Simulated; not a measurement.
WS₂: single-point calculation

WS₂ (3 atoms in the cell), computed with DFT, PBE, dispersion d3bjatm, paw_fr, spin-orbit coupling.

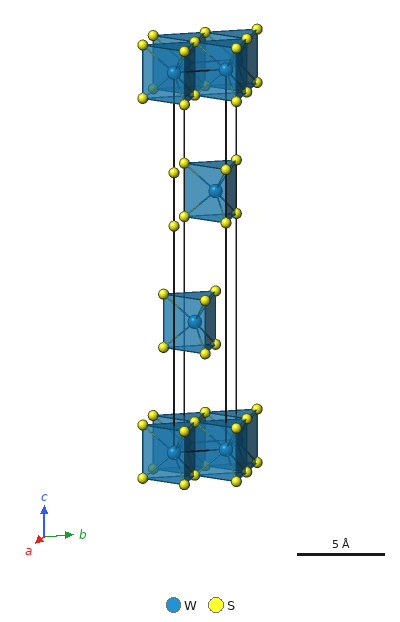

*The input geometry (polyhedral view of the cell 3 times as large as that of the calculation, set on its symmetry axes, seen slightly off an axis; polyhedra are completed across the faces of the cell).*

### Input
```yaml
crystal:
  lattice:
    - [1.5938297575, 0.9201980396, 7.4571643862]
    - [-1.5938297575, 0.9201980396, 7.4571643862]
    - [0.0, -1.8403960791, 7.4571643862]
  atoms:
    - { symbol: W, position: [0.0006775661, 0.0006775661, 0.0006775661] }
    - { symbol: S, position: [0.2637845998, 0.2637845998, 0.2637845998] }
    - { symbol: S, position: [0.4042378341, 0.4042378341, 0.4042378341] }
kpoints:
  mp_grid: { grid: [13, 13, 13] }
  band_path:
    path:
      - [0.0, 0.0, 0.0]
      - [-0.5, -0.5, -0.5]
      - [-0.5, -0.1768180193, -0.8231819807]
      - [-0.1768180193, 0.1768180193, -0.5]
      - [0.0, 0.0, -0.5]
      - [0.0, 0.0, 0.0]
      - [0.0, 0.3384090097, -0.3384090097]
      - [-0.3384090097, 0.0, -0.6615909903]
      - [-0.5, 0.0, -0.5]
    npoints: 8
scf:
  occupations: { method: fermi_dirac, width: 0.05 }
hamiltonian:
  xc: pbe
  pseudopotentials: { kind: paw_fr }
  dispersion: d3bjatm
output:
  forces: true
  stress: true
  eigenvalues: true
magnetization:
  noncollinear: true
  spin_orbit: true
accuracy: low
```

Run on 2 threads of Intel Xeon @ 2.90GHz (Ice Lake), 64 GiB of memory available, shared host.

Run as:
```bash
dft run input.yaml --threads 2 --pin off --max-ram 6144MiB --backend cpu --events-out ev --progress --plain --runs-dir out
```

### The program's output
```
basis.fft_grid_basis auto: the FFT boxes are laid along the combinations [[1, 0, -1], [0, 1, -1], [0, 0, 1]] of the cell's own vectors, 3.188, 3.188 and 7.681 Å long. The dense box has 24×24×54 points. Along the cell's own vectors, as sized, it would have 54×54×54, 5.06 times as many. Of the 6 symmetry operations that the crystal satisfies within crystal.symmetry.tolerance (time reversal apart; of a slab, those that keep its plane) the dense box along the cell's own vectors carries 6, and the one as laid loses 4 of those. basis.fft_grid_basis: typed keeps the cell's own vectors: state it where this run's energies or levels are differenced outside the engine with another run's, or held beside a run that keeps those vectors.
Engine: dft, x86_64-unknown-linux-gnu
Pseudopotentials: kind: paw_fr
Pseudopotential: W, paw_fr, valence charge 14, recommended cutoff 420 eV (normal), W.paw#standard-fr
Pseudopotential: S, paw_fr, valence charge 6, recommended cutoff 420 eV (normal), S.paw#standard-fr
Functional definition: PBE
  parameter kappa = 0.804
  parameter beta = 0.06672455060314922
  exchange = pbe_x(kappa = kappa, mu = beta*pi^2/3)
  correlation = pbe_c(beta = beta)
non-collinear run that drives no moment, with spin-orbit: no starting moment large enough to seed its density (crystal.atoms[].spin), no starting occupations that ask for one, no magnetisation constraint and no magnetic field, so the semilocal B_xc is pinned to zero
Crystal: 3 atoms, lattice volume = 65.622 Å³
Basis set: ecut = 420 eV, 1291 PW (Γ), FFT grids on a1−a3, a2−a3, a3, exchange–correlation on 48×48×108 points (8 copies of the dense FFT grid, shifted against one another)
Bands: 34, of which v1, the nominal top of the filled ones, is band 26 counted from 1 (25 counted from 0)
Symmetry: 6 space group operations + 6 with time reversal
Magnetic group: BNS 160.66 (UNI 1296), of the structure as read, at distance tolerance 4.0e-5 Å
k-points: 231 of 2197 (time reversal used)
Projection manifold: j_resolved (fully-relativistic pseudo-atomic orbitals)
Non-local potential: W, projectors of the file, l = 0: 3, l = 1: 4, l = 2: 4, l = 3: 2
Non-local potential: S, projectors of the file, l = 0: 2, l = 1: 4, l = 2: 4
PAW form: soft (Blöchl's): semilocal exchange-correlation on the pseudo side does not see the compensation charge
PAW one-centre angular grid: W, 590 points (default); XC on 64 Gauss nodes
PAW one-centre angular grid: S, 110 points (default); XC on 64 Gauss nodes
Initial density: superposition of atomic densities (chi_scale 0.1, normalization cell, long waves kept (reshape's long-wave potential 0.07 eV rms))
Initial wavefunctions: pseudopotential atomic-orbital guess
Functional: x = pbe(κ = 0.804, μ = 0.2195149727645171), c = pbe(β = 0.06672455060314922)
SCF iter   1: F=—  HF=-12217.444586 eV  |F-HF|=—  |Δ(HF+E_count)|=         —  Δρ=3.71e-2  dr2=1.41e0  dr2_m=0.00e0 (ungated)  ethr=3.10e-3  |M|=0.00e0 ∫|m|=0.00e0 μB  |m|>n=0.0e0 m-floor=0.0e0 τ_xc=0.0e0  β_m=0.30  ⟨swp⟩=9.7  Hψ=46912  notcnv=0
preconditioner: auto → none  [insulator: Δε(μ)=1.401 eV  Ē_g=8.852 eV  σ=0.050 eV  W_gap=1.00  n_scr=10 (ndim 8)  ℏωp=19.4 eV  f_vac=0.165  D(μ)=0.00/eV (n_scr^D=0)  ε∞_Penn≈5.8]
SCF iter   2: F=—  HF=-12217.108381 eV  |F-HF|=—  |Δ(HF+E_count)|=   3.36e-1  Δρ=2.49e-2  dr2=3.41e-1  dr2_m=0.00e0 (ungated)  ethr=3.10e-3  |M|=0.00e0 ∫|m|=0.00e0 μB  |m|>n=0.0e0 m-floor=0.0e0 τ_xc=0.0e0  β_m=0.35  ⟨swp⟩=2.8  Hψ=14279  notcnv=0  defer=540
SCF iter   3: F=—  HF=-12217.069537 eV  |F-HF|=—  |Δ(HF+E_count)|=   3.88e-2  Δρ=1.50e-2  dr2=1.82e-1  dr2_m=0.00e0 (ungated)  ethr=1.31e-3  |M|=0.00e0 ∫|m|=0.00e0 μB  |m|>n=0.0e0 m-floor=0.0e0 τ_xc=0.0e0  β_m=0.35  ⟨swp⟩=2.9  Hψ=12842  notcnv=0  defer=540
SCF iter   4: F=—  HF=-12217.047639 eV  |F-HF|=—  |Δ(HF+E_count)|=   2.19e-2  Δρ=7.34e-3  dr2=1.85e-2  dr2_m=0.00e0 (ungated)  ethr=7.01e-4  |M|=0.00e0 ∫|m|=0.00e0 μB  |m|>n=0.0e0 m-floor=0.0e0 τ_xc=0.0e0  β_m=0.50  ⟨swp⟩=2.1  Hψ=11870  notcnv=0  defer=550
SCF iter   5: F=—  HF=-12217.046887 eV  |F-HF|=—  |Δ(HF+E_count)|=   7.53e-4  Δρ=8.46e-4  dr2=3.56e-4  dr2_m=0.00e0 (ungated)  ethr=7.12e-5  |M|=0.00e0 ∫|m|=0.00e0 μB  |m|>n=0.0e0 m-floor=0.0e0 τ_xc=0.0e0  β_m=0.59  ⟨swp⟩=2.1  Hψ=10725  notcnv=0  defer=550
SCF iter   6: F=—  HF=-12217.046941 eV  |F-HF|=—  |Δ(HF+E_count)|=   5.47e-5  Δρ=1.70e-4  dr2=3.60e-5  dr2_m=0.00e0 (ungated)  ethr=1.37e-6  |M|=0.00e0 ∫|m|=0.00e0 μB  |m|>n=0.0e0 m-floor=0.0e0 τ_xc=0.0e0  β_m=0.64  ⟨swp⟩=2.1  Hψ=11453  notcnv=0  defer=550
SCF iter   7: F=—  HF=-12217.046943 eV  |F-HF|=—  |Δ(HF+E_count)|=   2.12e-6  Δρ=9.19e-5  dr2=2.46e-5  dr2_m=0.00e0 (ungated)  ethr=1.39e-7  |M|=0.00e0 ∫|m|=0.00e0 μB  |m|>n=0.0e0 m-floor=0.0e0 τ_xc=0.0e0  β_m=0.44  ⟨swp⟩=2.3  Hψ=11314  notcnv=0  defer=550
SCF iter   8: F=—  HF=-12217.046939 eV  |F-HF|=—  |Δ(HF+E_count)|=   4.10e-6  Δρ=3.61e-5  dr2=2.83e-7  dr2_m=0.00e0 (ungated)  ethr=9.46e-8  |M|=0.00e0 ∫|m|=0.00e0 μB  |m|>n=0.0e0 m-floor=0.0e0 τ_xc=0.0e0  β_m=0.60  ⟨swp⟩=2.0  Hψ=9304  notcnv=0  defer=550
SCF iter   9: F=-12217.046939 eV  HF=-12217.046939 eV  |F-HF|=8.34e-9  |Δ(HF+E_count)|=   8.30e-8  Δρ=6.16e-6  dr2=1.98e-8  dr2_m=0.00e0 (ungated)  ethr=3.85e-10  |M|=0.00e0 ∫|m|=0.00e0 μB  |m|>n=0.0e0 m-floor=0.0e0 τ_xc=0.0e0  ⟨swp⟩=12.3  Hψ=39441  notcnv=0
SCF 1 converged in 9 iterations: F = -12217.046939 eV  dr2 = 1.98e-8
  greatest PAW one-centre occupation: 1.000 electrons in one spin orbital (limit 2), on the W atom at site 0 (counted from 0), in its partial waves of l = 0
```

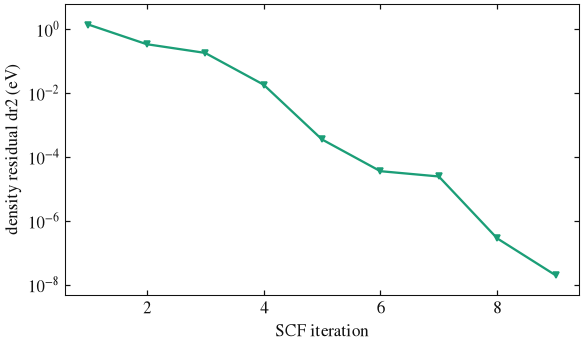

*Convergence of the self-consistent field: density residual dr2 against the SCF iteration.*

The residual falls at every step.

```
NSCF: frozen V_eff on 65 k-points
SCF converged after 9 iterations
Magnetization: |M| = 0.0000 μB,  M = (+0.0000, +0.0000, +0.0000) μB
Absolute magnetization: 0.0000 μB (∫|m|)
  site 0: m = (+0.0000, +0.0000, +0.0000) μB, |m| = 0.0000 μB  (R = 1.00 Å)
  site 1: m = (+0.0000, +0.0000, +0.0000) μB, |m| = 0.0000 μB  (R = 1.00 Å)
  site 2: m = (+0.0000, +0.0000, +0.0000) μB, |m| = 0.0000 μB  (R = 1.00 Å)
Free energy (F): -12217.046939 eV
Harris-Foulkes:  -12217.046939 eV  (|F-HF|=8.34e-9)
Internal energy: -12217.046939 eV  (E = F + TS)
E sigma→0 (E₀):  -12217.046939 eV
Fermi energy:    8.897775 eV
--- Per-component energies (eV) ---
  E_band       = -270.696030
  E_kinetic    = 665.014677
  E_local      = -2726.760293  (includes V_loc(G=0)·N_el)
  E_nonlocal   = 52.388804
  E_hartree    = 1143.320995
  E_xc         = -461.401296
  E_vxc        = -414.301825  (∫ρ·V_xc dr)
  E_paw        = -9783.709528  (= ΣΔE_a)
  E_vpaw       = -133.683673  (= ΣTr[D̂ρ^β])
  E_aug_tail   = -0.000060  (compensation charges beyond the density's cutoff)
  E_ewald      = -1104.900214
  E_disp       = -1.000026  (pairwise vdW)
  E_smearing   = -0.000000  (= −TS)
  E_closure    = 0.000000  (closes the sum)
  Σ components = -12217.046939   (vs F -12217.046939, Δ=0.00e0)
--- Forces (eV/Å), atoms counted from 1 ---
  atom   1  W      0.00000000    -0.00000000    -0.00006707
  atom   2  S      0.00000000     0.00000000     0.05057463
  atom   3  S      0.00000000    -0.00000000    -0.05051164
  max |Σ_I F_I| component: 4.09e-6 eV/Å
--- Stress (GPa, compression-positive) ---
       -2.482769       0.000000       0.000000
        0.000000      -2.482769       0.000000
       -0.000000       0.000000      -1.823690
  P = ⅓ Tr σ = -2.2631 GPa (-22.631 kbar)
--- Band table (eV; the first three rows and the last of 231) ---
  k-point 0: bands = ["-65.8845", "-65.8845", "-37.2880", "-37.2880", "-27.5593", "-27.5593", "-27.4178", "-27.4178", "-6.8074", "-6.8074", "-5.1617", "-5.1617", "1.5372", "1.5372", "4.9403", "4.9403", "5.2062", "5.2062", "6.1026", "6.1026", "6.1939", "6.1939", "6.4146", "6.4146", "7.7226", "7.7226", "10.7119", "10.7119", "10.7501", "10.7501", "11.0399", "11.0399", "11.0425", "11.0425"]
  k-point 1: bands = ["-65.8835", "-65.8835", "-37.2915", "-37.2915", "-27.5614", "-27.5614", "-27.4330", "-27.4330", "-6.7109", "-6.7109", "-5.1267", "-5.1267", "1.6538", "1.6539", "4.7767", "4.7767", "5.2071", "5.2072", "5.6104", "5.6110", "6.1516", "6.1517", "6.6134", "6.6143", "7.6993", "7.6994", "10.5619", "10.5645", "10.7425", "10.7435", "10.8919", "10.8940", "11.0791", "11.0825"]
  k-point 2: bands = ["-65.8809", "-65.8809", "-37.3014", "-37.3014", "-27.5709", "-27.5709", "-27.4709", "-27.4709", "-6.4340", "-6.4340", "-5.0264", "-5.0263", "1.9751", "1.9754", "4.1983", "4.1985", "4.9615", "4.9632", "5.4373", "5.4374", "5.7943", "5.7947", "6.6652", "6.6674", "7.5515", "7.5530", "10.1426", "10.1574", "10.6743", "10.6828", "10.7987", "10.7992", "11.4539", "11.4566"]
  k-point 230: bands = ["-65.8835", "-65.8835", "-37.2915", "-37.2915", "-27.5614", "-27.5614", "-27.4330", "-27.4330", "-6.6961", "-6.6961", "-5.1577", "-5.1577", "1.8038", "1.8038", "4.7755", "4.7755", "5.1872", "5.1873", "5.3121", "5.3122", "6.1342", "6.1344", "6.4350", "6.4354", "8.0363", "8.0363", "10.5936", "10.6005", "10.7644", "10.7712", "10.9189", "10.9211", "11.0836", "11.0860"]
```

### Results in brief

| quantity | value |
| --- | --- |
| outcome | converged |
| space group (tolerance 0.01 Å) | R3m (160) |
| electrons treated | 26 |
| free energy | −12217.0469 eV |
| Fermi energy | 8.898 eV |
| net moment of the cell | 0.00 μB |
| integrated absolute moment | 0.00 μB |
| pressure | −2.26 GPa |
| largest force (length of the vector) | 0.051 eV/Å |
| wall time | 64 s (CPU time 2.1 min) |
| peak memory | 1.1 GiB |

### Notes

Settings chosen away from the usual ones: accuracy = "low", hamiltonian.dispersion = "d3bjatm". These settings are looser than, or depart from, a standard set-up, so the numbers are not reference values for this system. The input asks for low accuracy.
